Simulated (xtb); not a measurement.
CH₅AlS₂: energy and gradient calculation

System: CH₅AlS₂, SMILES [CH3][Al]([SH])[SH].
Method: GFN2-xTB (xtb 6.7.1).

The geometry was optimised with GFN2-xTB.

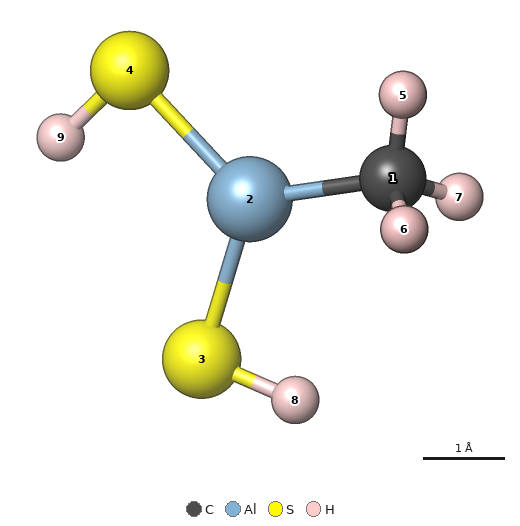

**Figure 1.** The structure (ball-and-stick view, seen at a tilt; atoms are numbered from 1 in the order of the input). Sticks mark near contacts.

## Key numbers

```json
{"quantity": "outcome", "value": "converged"}
{"quantity": "electrons treated", "value": "24"}
{"quantity": "total energy", "value": "−12.303154 hartree"}
{"quantity": "dispersion energy", "value": "−0.005195 hartree"}
{"quantity": "basis functions", "value": "39"}
{"quantity": "largest force", "value": "0.002 eV/Å"}
{"quantity": "HOMO", "value": "−10.81 eV"}
{"quantity": "LUMO", "value": "−6.84 eV"}
{"quantity": "dipole moment", "value": "3.02 D"}
{"quantity": "hardware", "value": "1 thread of Intel Xeon (Sapphire Rapids), 16 GiB of memory available, shared host"}
{"quantity": "peak memory", "value": "0.073 GiB"}
```

Settings chosen away from the usual ones: method = gfn2-xtb; task = gradient; x = {"accuracy": 10}; geo = {"prev": "A"}. These settings are looser than, or depart from, a standard set-up, so the numbers are not reference values for this system.

## Input (struc.xyz)
```
9
CH5AlS2
C      0.11019     1.02740    -1.07995
Al    -0.25542    -0.27792     0.36317
S      1.36556    -1.55338     1.15459
S     -2.22856    -0.57725     1.28312
H     -0.80028     1.57136    -1.34512
H      0.85977     1.77212    -0.79341
H      0.47915     0.55066    -1.99389
H      2.22620    -0.98551     0.32170
H     -1.75663    -1.52747     2.08978
```

Launched with:
```bash
xtb --grad --gfn2 --acc 10 -u 0 -- struc.xyz > struc.out
```

## Output
```
* xtb version 6.7.1
   ID    Z sym.   atoms
    1    6 C      1
    2   13 Al     2
    3   16 S      3, 4
    4    1 H      5-9

           -------------------------------------------------
          |                Calculation Setup                |
           -------------------------------------------------

          program call               : xtb --grad --gfn2 --acc 10 -u 0 -- struc.xyz
          coordinate file            : struc.xyz
          omp threads                :                     1

           -------------------------------------------------
          |                 G F N 2 - x T B                 |
           -------------------------------------------------

      * Hamiltonian:
        H0-scaling (s, p, d)           1.850000    2.230000    2.230000
        zeta-weighting                 0.500000
      * Dispersion:
        s8                             2.700000
        a1                             0.520000
        a2                             5.000000
        s9                             5.000000
      * Repulsion:
        kExp                           1.500000    1.000000
        rExp                           1.000000
      * Coulomb:
        alpha                          2.000000
        third order                    shell-resolved
        anisotropic                    true
        a3                             3.000000
        a5                             4.000000
        cn-shift                       1.200000
        cn-exp                         4.000000
        max-rad                        5.000000

          ...................................................
          :                      SETUP                      :
          :.................................................:
          :  # basis functions                  39          :
          :  # atomic orbitals                  36          :
          :  # shells                           16          :
          :  # electrons                        24          :
          :  max. iterations                   250          :
          :  Hamiltonian                  GFN2-xTB          :
          :  restarted?                      false          :
          :  GBSA solvation                  false          :
          :  PC potential                    false          :
          :  electronic temp.          300.0000000     K    :
          :  accuracy                   10.0000000          :
          :  -> integral cutoff          0.2000000E+02      :
          :  -> integral neglect         0.1000000E-06      :
          :  -> SCF convergence          0.1000000E-04 Eh   :
          :  -> wf. convergence          0.1000000E-02 e    :
          :  Broyden damping             0.4000000          :
          :  net charge                          0          :
          :  unpaired electrons                  0          :
          ...................................................

 iter      E             dE          RMSdq      gap      omega  full diag
   1    -12.3471764 -0.123472E+02  0.103E+01    4.56       0.0  T
   2    -12.3851681 -0.379917E-01  0.666E+00    3.96       1.0  T
   3    -12.3872160 -0.204792E-02  0.409E+00    4.17       1.0  T
   4    -12.4014967 -0.142807E-01  0.114E+00    3.95       1.0  T
   5    -12.4016234 -0.126626E-03  0.826E-01    4.03       1.0  T
   6    -12.4020900 -0.466616E-03  0.258E-01    3.95       1.0  T
   7    -12.4017328  0.357186E-03  0.254E-01    4.02       1.0  T
   8    -12.4020923 -0.359497E-03  0.949E-02    3.99       1.0  T
   9    -12.4021364 -0.441706E-04  0.254E-02    3.97       1.3  T
  10    -12.4021362  0.227851E-06  0.188E-02    3.97       1.8  T
  11    -12.4021369 -0.651575E-06  0.584E-03    3.97       5.7  T
  12    -12.4021371 -0.196499E-06  0.145E-03    3.97      23.1  T

   *** convergence criteria satisfied after 12 iterations ***

         #    Occupation            Energy/Eh            Energy/eV
      -------------------------------------------------------------
         1        2.0000           -0.7134439             -19.4138
       ...           ...                  ...                  ...
         6        2.0000           -0.4869437             -13.2504
         7        2.0000           -0.4815736             -13.1043
         8        2.0000           -0.4785279             -13.0214
         9        2.0000           -0.4039471             -10.9920
        10        2.0000           -0.4015613             -10.9270
        11        2.0000           -0.3995825             -10.8732
        12        2.0000           -0.3972388             -10.8094 (HOMO)
        13                         -0.2514179              -6.8414 (LUMO)
        14                         -0.1907730              -5.1912
        15                         -0.1679513              -4.5702
        16                         -0.1584141              -4.3107
        17                         -0.1119969              -3.0476
       ...                                ...                  ...
        36                          1.0936966              29.7610
      -------------------------------------------------------------
                  HL-Gap            0.1458209 Eh            3.9680 eV
             Fermi-level           -0.3243284 Eh           -8.8254 eV

 SCC (total)                   0 d,  0 h,  0 min,  0.006 sec
 SCC setup                      ...        0 min,  0.000 sec (  1.235%)
 Dispersion                     ...        0 min,  0.000 sec (  0.443%)
 classical contributions        ...        0 min,  0.000 sec (  0.263%)
 integral evaluation            ...        0 min,  0.001 sec ( 17.239%)
 iterations                     ...        0 min,  0.003 sec ( 52.477%)
 molecular gradient             ...        0 min,  0.002 sec ( 27.266%)
 printout                       ...        0 min,  0.000 sec (  0.947%)

         :::::::::::::::::::::::::::::::::::::::::::::::::::::
         ::                     SUMMARY                     ::
         :::::::::::::::::::::::::::::::::::::::::::::::::::::
         :: total energy             -12.303153594920 Eh    ::
         :: gradient norm              0.000074225381 Eh/a0 ::
         :: HOMO-LUMO gap              3.967988688124 eV    ::
         ::.................................................::
         :: SCC energy               -12.402124941725 Eh    ::
         :: -> isotropic ES            0.038207602245 Eh    ::
         :: -> anisotropic ES          0.000654569749 Eh    ::
         :: -> anisotropic XC          0.002013615084 Eh    ::
         :: -> dispersion             -0.005194837112 Eh    ::
         :: repulsion energy           0.098971346805 Eh    ::
         :: add. restraining           0.000000000000 Eh    ::
         :: total charge               0.000000000000 e     ::
         :::::::::::::::::::::::::::::::::::::::::::::::::::::

           -------------------------------------------------
          |                Property Printout                |
           -------------------------------------------------

    * Orbital Energies and Occupations

         #    Occupation            Energy/Eh            Energy/eV
      -------------------------------------------------------------
         1        2.0000           -0.7134439             -19.4138
         2        2.0000           -0.7091296             -19.2964
         3        2.0000           -0.5923845             -16.1196
         4        2.0000           -0.5045944             -13.7307
         5        2.0000           -0.4965650             -13.5122
         6        2.0000           -0.4869437             -13.2504
         7        2.0000           -0.4815736             -13.1043
         8        2.0000           -0.4785279             -13.0214
         9        2.0000           -0.4039471             -10.9920
        10        2.0000           -0.4015613             -10.9270
        11        2.0000           -0.3995825             -10.8732
        12        2.0000           -0.3972388             -10.8094 (HOMO)
        13                         -0.2514179              -6.8414 (LUMO)
        14                         -0.1907730              -5.1912
        15                         -0.1679513              -4.5702
        16                         -0.1584141              -4.3107
        17                         -0.1119969              -3.0476
        18                         -0.1075186              -2.9257
        19                         -0.0851189              -2.3162
        20                         -0.0726324              -1.9764
        21                         -0.0224097              -0.6098
        22                         -0.0109081              -0.2968
        23                         -0.0084873              -0.2310
       ...                                ...                  ...
        36                          1.0936966              29.7610
      -------------------------------------------------------------
                  HL-Gap            0.1458209 Eh            3.9680 eV
             Fermi-level           -0.3243284 Eh           -8.8254 eV

     #   Z          covCN         q      C6AA      α(0)
     1   6 C        3.610    -0.216    25.407     7.279
     2  13 Al       2.517     0.349    95.760    20.091
     3  16 S        1.762    -0.359   156.767    21.075
     4  16 S        1.762    -0.335   155.652    21.000
     5   1 H        0.924     0.062     2.174     2.306
     6   1 H        0.924     0.061     2.189     2.314
     7   1 H        0.924     0.061     2.188     2.313
     8   1 H        0.923     0.176     1.228     1.733
     9   1 H        0.923     0.201     1.093     1.635

 Mol. C6AA /au·bohr⁶  :       2124.950433
 Mol. C8AA /au·bohr⁸  :     101335.666570
 Mol. α(0) /au        :         79.746020

Wiberg/Mayer (AO) data.
largest (>0.10) Wiberg bond orders for each atom

 ---------------------------------------------------------------------------
     #   Z sym  total        # sym  WBO       # sym  WBO       # sym  WBO
 ---------------------------------------------------------------------------
     1   6 C    3.935 --     2 Al   1.022     5 H    0.928     6 H    0.921
                             7 H    0.921
     2  13 Al   3.691 --     4 S    1.192     3 S    1.136     1 C    1.022
     3  16 S    2.180 --     2 Al   1.136     8 H    0.904
     4  16 S    2.214 --     2 Al   1.192     9 H    0.880
     5   1 H    0.996 --     1 C    0.928
     6   1 H    0.996 --     1 C    0.921
     7   1 H    0.996 --     1 C    0.921
     8   1 H    0.969 --     3 S    0.904
     9   1 H    0.960 --     4 S    0.880
 ---------------------------------------------------------------------------

Topologies differ in total number of bonds
Writing topology from bond orders to xtbtopo.mol

molecular dipole:
                 x           y           z       tot (Debye)
 q only:        0.405       0.361      -0.494
   full:        0.626       0.602      -0.808       3.014
molecular quadrupole (traceless):
                xx          xy          yy          xz          yz          zz
 q only:       -2.360       2.758       0.567      -1.389       0.616       1.794
  q+dip:       -4.477       3.831       1.429      -1.555       0.231       3.048
   full:       -4.502       3.713       1.613      -0.863       1.921       2.889

           -------------------------------------------------
          | TOTAL ENERGY              -12.303153594920 Eh   |
          | GRADIENT NORM               0.000074225381 Eh/α |
          | HOMO-LUMO GAP               3.967988688124 eV   |
           -------------------------------------------------

------------------------------------------------------------------------
------------------------------------------------------------------------
 total:
 *  cpu-time:     0 d,  0 h,  0 min,  0.014 sec
 * ratio c/w:     1.000 speedup
 SCF:
 *  cpu-time:     0 d,  0 h,  0 min,  0.006 sec
 * ratio c/w:     1.000 speedup
```

## Standard error
```
normal termination of xtb
```
